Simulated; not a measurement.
Single-point calculation of Sn₃O

- system: Sn₃O (P6₃22, 8 atoms in the cell)
- method: DFT PBE, scalar-relativistic, plane waves, PAW, no spin polarisation

Figures and captions count atoms from 1; the log counts them from 0 in places.

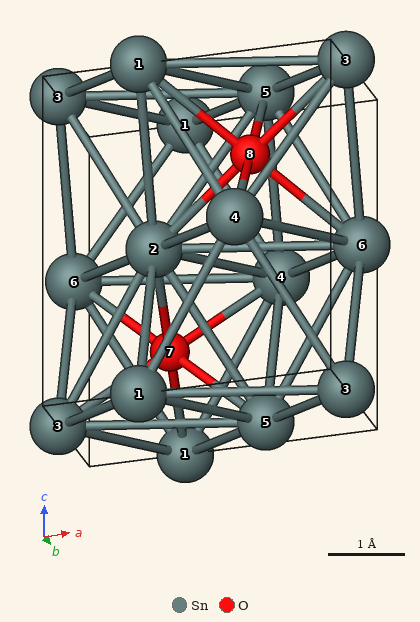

*The input geometry (ball-and-stick view of the cell of the calculation, seen at an oblique angle; atoms are numbered from 1 in the order of the input). An atom can appear more than once, as a periodic image.*

The input
```yaml
crystal:
  lattice:
    - [4.7960060562, 0.0, 0.0]
    - [-2.3980030281, 4.1534630814, 0.0]
    - [0.0, 0.0, 4.4269898477]
  atoms:
    - { symbol: Sn, position: [0.3332999999, 0.0, 0.0] }
    - { symbol: Sn, position: [0.3332999999, 0.3332999999, 0.5] }
    - { symbol: Sn, position: [0.0, 0.3332999999, 0.0] }
    - { symbol: Sn, position: [0.6667000001, 0.0, 0.5] }
    - { symbol: Sn, position: [0.6667000001, 0.6667000001, 0.0] }
    - { symbol: Sn, position: [0.0, 0.6667000001, 0.5] }
    - { symbol: O, position: [0.3333333333, 0.6666666667, 0.25] }
    - { symbol: O, position: [0.6666666667, 0.3333333333, 0.75] }
basis:
  ecutwfc: 420
kpoints:
  mp_grid: { grid: [6, 6, 4] }
hamiltonian:
  xc: pbe
scf:
  occupations: { method: gaussian, width: 0.1 }
output:
  forces: true
  stress: true
  eigenvalues: true
```

Hardware: 2 threads of Arm Neoverse V2, 24 GiB of memory available, shared host.

Command:
```bash
dft run input.yaml --threads 2 --pin off --max-ram 7168MiB --backend cpu --events-out ev --progress --plain --runs-dir out
```

Log
```
Engine: dft, aarch64-unknown-linux-gnu
Pseudopotentials: kind: paw
Pseudopotential: Sn, paw, valence charge 14, recommended cutoff 420 eV (normal), Sn.paw
Pseudopotential: O, paw, valence charge 6, recommended cutoff 420 eV (normal), O.paw
Functional definition: PBE
  parameter kappa = 0.804
  parameter beta = 0.06672455060314922
  exchange = pbe_x(kappa = kappa, mu = beta*pi^2/3)
  correlation = pbe_c(beta = beta)
Crystal: 8 atoms, lattice volume = 88.186 Å³
Basis set: ecut = 420 eV, 1707 PW (Γ), exchange–correlation on 72×72×60 points (8 copies of the dense FFT grid, shifted against one another)
Bands: 58, of which v1, the nominal top of the filled ones, is band 48 counted from 1 (47 counted from 0)
Symmetry: 12 space group operations
Space group: P6322 (ITA 182), of the structure as read, at distance tolerance 4.5e-5 Å
k-points: 21 of 144 (time reversal used)
Non-local potential: Sn, projectors of the file, l = 0: 2, l = 1: 2, l = 2: 2, l = 3: 2
Non-local potential: O, projectors of the file, l = 0: 2, l = 1: 2, l = 2: 1
PAW form: soft (Blöchl's): semilocal exchange-correlation on the pseudo side does not see the compensation charge
PAW one-centre angular grid: Sn, 590 points (default); XC on 64 Gauss nodes
PAW one-centre angular grid: O, 110 points (default); XC on 64 Gauss nodes
Initial density: superposition of atomic densities (neutral atoms: chi_scale 0, normalization atom), corrected by the library's trained network
Initial wavefunctions: pseudopotential atomic-orbital guess
Functional: x = pbe(κ = 0.804, μ = 0.2195149727645171), c = pbe(β = 0.06672455060314922)
SCF iter   1: F=—  HF=-37242.326771 eV  |F-HF|=—  |Δ(HF+E_count)|=         —  Δρ=1.35e-2  dr2=1.08e-1  ethr=1.77e-3  ⟨swp⟩=10.2  Hψ=6542  notcnv=0  defer=12
preconditioner: auto → Kerker (q_TF=auto, 2.767 Å⁻¹)  [metal: Δε(μ)=0.040 eV  Ē_g=22.132 eV  σ=0.100 eV  W_gap=0.22  n_scr=26 (ndim 8)  ℏωp=38.7 eV  f_vac=0.000  D(μ)=2.99/eV (n_scr^D=20)]
SCF iter   2: F=—  HF=-37242.307287 eV  |F-HF|=—  |Δ(HF+E_count)|=   1.95e-2  Δρ=8.05e-3  dr2=4.38e-2  ethr=1.13e-4  ⟨swp⟩=2.4  Hψ=1576  notcnv=0  defer=18
SCF iter   3: F=—  HF=-37242.292304 eV  |F-HF|=—  |Δ(HF+E_count)|=   1.50e-2  Δρ=1.44e-3  dr2=1.20e-3  ethr=4.57e-5  ⟨swp⟩=2.8  Hψ=2042  notcnv=0  defer=18
SCF iter   4: F=—  HF=-37242.292012 eV  |F-HF|=—  |Δ(HF+E_count)|=   2.92e-4  Δρ=4.36e-4  dr2=1.45e-4  ethr=1.25e-6  ⟨swp⟩=2.5  Hψ=2173  notcnv=0  defer=18
SCF iter   5: F=—  HF=-37242.291984 eV  |F-HF|=—  |Δ(HF+E_count)|=   2.85e-5  Δρ=1.11e-4  dr2=6.09e-6  ethr=1.51e-7  ⟨swp⟩=2.4  Hψ=1473  notcnv=0  defer=18
SCF iter   6: F=—  HF=-37242.292028 eV  |F-HF|=—  |Δ(HF+E_count)|=   4.42e-5  Δρ=1.72e-5  dr2=2.61e-7  ethr=6.34e-9  ⟨swp⟩=3.0  Hψ=2271  notcnv=0  defer=18
SCF iter   7: F=-37242.292028 eV  HF=-37242.292028 eV  |F-HF|=2.75e-8  |Δ(HF+E_count)|=   5.72e-9  Δρ=5.47e-6  dr2=3.58e-8  ethr=1.04e-10  ⟨swp⟩=13.8  Hψ=6422  notcnv=0
SCF 1 converged in 7 iterations: F = -37242.292028 eV  dr2 = 3.58e-8
  greatest PAW one-centre occupation: 0.995 electrons in one spin orbital (limit 2), on the Sn atom at site 3 (counted from 0), in its partial waves of l = 2
SCF converged after 7 iterations
Free energy (F): -37242.292028 eV
Harris-Foulkes:  -37242.292028 eV  (|F-HF|=2.75e-8)
Internal energy: -37242.277372 eV  (E = F + TS)
E sigma→0 (E₀):  -37242.284700 eV
Entropy (-TS):   -0.014656 eV (-1.832 meV/atom)
Fermi energy:    25.926908 eV
--- Per-component energies (eV) ---
  E_band       = 739.353805
  E_kinetic    = 1617.495291
  E_local      = -2372.474169  (includes V_loc(G=0)·N_el)
  E_nonlocal   = -78.970821
  E_hartree    = 2314.156706
  E_xc         = -2492.724992
  E_vxc        = -831.702834  (∫ρ·V_xc dr)
  E_paw        = -25151.745225  (= ΣΔE_a)
  E_vpaw       = -2223.317837  (= ΣTr[D̂ρ^β])
  E_aug_tail   = 0.005194  (compensation charges beyond the density's cutoff)
  E_ewald      = -11078.019355
  E_smearing   = -0.014656  (= −TS)
  E_closure    = -0.000000  (closes the sum)
  Σ components = -37242.292028   (vs F -37242.292028, Δ=0.00e0)
--- Forces (eV/Å), atoms counted from 1 ---
  atom   1  Sn    -5.28332687    -0.00000000     0.00000000
  atom   2  Sn    -2.64166344    -4.57549529     0.00000000
  atom   3  Sn     2.64166344    -4.57549529     0.00000000
  atom   4  Sn     5.28332687     0.00000000    -0.00000000
  atom   5  Sn     2.64166344     4.57549529    -0.00000000
  atom   6  Sn    -2.64166344     4.57549529     0.00000000
  atom   7  O     -0.00000000    -0.00000000    -0.00000000
  atom   8  O      0.00000000     0.00000000    -0.00000000
  max |Σ_I F_I| component: 8.88e-16 eV/Å
--- Stress (GPa, compression-positive) ---
      225.215810       0.000000      -0.000000
        0.000000     225.215810      -0.000000
       -0.000000      -0.000000     238.692203
  P = ⅓ Tr σ = 229.7079 GPa (2297.079 kbar)
--- Band table (eV; the first three rows and the last of 21) ---
  k-point 0: bands = ["-2.1820", "-1.2969", "1.8867", "1.9422", "1.9422", "2.2985", "2.2985", "2.3053", "2.3522", "2.3595", "2.3595", "2.4024", "2.4024", "2.5438", "2.6347", "2.6347", "2.6399", "2.6399", "2.6547", "2.7019", "2.7019", "2.7484", "3.0417", "3.0417", "3.1640", "3.1640", "3.2151", "3.3203", "3.3203", "3.3321", "3.6142", "4.4474", "12.1736", "12.6580", "12.6580", "13.2674", "14.4249", "14.4249", "15.3395", "17.0864", "20.1462", "20.1462", "20.7453", "22.0253", "23.0953", "23.0953", "25.5206", "25.6961", "25.6961", "26.3679", "26.3679", "28.3734", "28.3734", "29.3349", "29.3350", "29.3536", "31.7037", "33.0395"]
  k-point 1: bands = ["-2.0320", "-1.3967", "1.6774", "1.8532", "1.9617", "2.0051", "2.2313", "2.3111", "2.3961", "2.4441", "2.4450", "2.4574", "2.4728", "2.4849", "2.5525", "2.5812", "2.6465", "2.6911", "2.7181", "2.7224", "2.8943", "2.9091", "3.0098", "3.0741", "3.1325", "3.1462", "3.1466", "3.2237", "3.3048", "3.3154", "3.8693", "4.5414", "11.9686", "12.3521", "12.7095", "13.2883", "13.9744", "14.7612", "15.6624", "17.7584", "19.3691", "19.9019", "21.3302", "21.6970", "21.7244", "21.8071", "25.3745", "25.6727", "26.0624", "26.7826", "27.1403", "28.3725", "29.3894", "30.3026", "30.8861", "31.2959", "31.3869", "33.5120"]
  k-point 2: bands = ["-1.6897", "-1.6897", "1.6126", "1.6126", "2.0563", "2.0563", "2.1457", "2.1457", "2.4092", "2.4092", "2.4109", "2.4109", "2.4214", "2.4214", "2.7276", "2.7276", "2.7297", "2.7297", "2.7426", "2.7426", "2.9315", "2.9315", "3.0341", "3.0341", "3.0718", "3.0718", "3.2439", "3.2439", "3.2787", "3.2787", "4.3466", "4.3466", "11.7404", "11.7404", "13.3141", "13.3141", "14.3206", "14.3206", "16.7646", "16.7646", "19.4885", "19.4885", "20.1161", "20.1161", "23.3073", "23.3073", "25.4366", "25.4366", "26.1746", "26.1746", "26.3562", "26.3562", "32.0547", "32.0547", "33.4453", "33.4453", "34.5146", "34.5146"]
  k-point 20: bands = ["-1.7578", "-1.7578", "1.8716", "1.8716", "2.0081", "2.0081", "2.1382", "2.1382", "2.1571", "2.1571", "2.2351", "2.2351", "2.6077", "2.6077", "2.7072", "2.7072", "2.7899", "2.7899", "3.0006", "3.0006", "3.0412", "3.0412", "3.0591", "3.0591", "3.1184", "3.1184", "3.2188", "3.2188", "3.2723", "3.2723", "4.3710", "4.3710", "10.7585", "10.7585", "11.8755", "11.8755", "15.3718", "15.3718", "17.9116", "17.9116", "18.2243", "18.2243", "21.0061", "21.0061", "25.3096", "25.3096", "25.7404", "25.7404", "26.1332", "26.1332", "30.3872", "30.3872", "30.5010", "30.5010", "31.1079", "31.1079", "32.7710", "32.7710"]
```

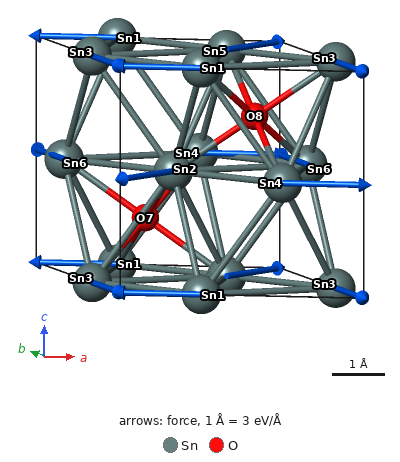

*Forces on the atoms as blue arrows (ball-and-stick view of the cell of the calculation, seen slightly off an axis; atoms are numbered from 1 in the order of the input).*

The largest act on all 6 Sn atoms (5.28 eV/Å). The geometry is not a stationary point of this energy.

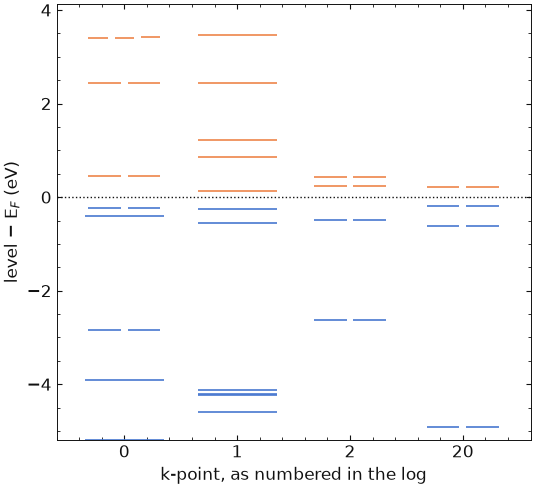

*Kohn–Sham levels near the Fermi level (dotted) at the few k-points that the log prints; levels within 0.02 eV of each other stand side by side.*

The system is metallic on the full mesh.

Summary

| quantity | value |
| --- | --- |
| outcome | converged |
| space group (tolerance 0.01 Å) | P6₃22 (182) |
| electrons treated | 96 |
| free energy | −37242.2920 eV |
| Fermi energy | 25.927 eV |
| gap on the k-point mesh | none (metallic) |
| pressure | 229.71 GPa |
| largest force (length of the vector) | 5.283 eV/Å |
| wall time | 5.3 s (CPU time 10 s) |
| peak memory | 0.37 GiB |

Remarks

The cell is under a pressure of 230 GPa at this level, so it is not at its equilibrium volume.
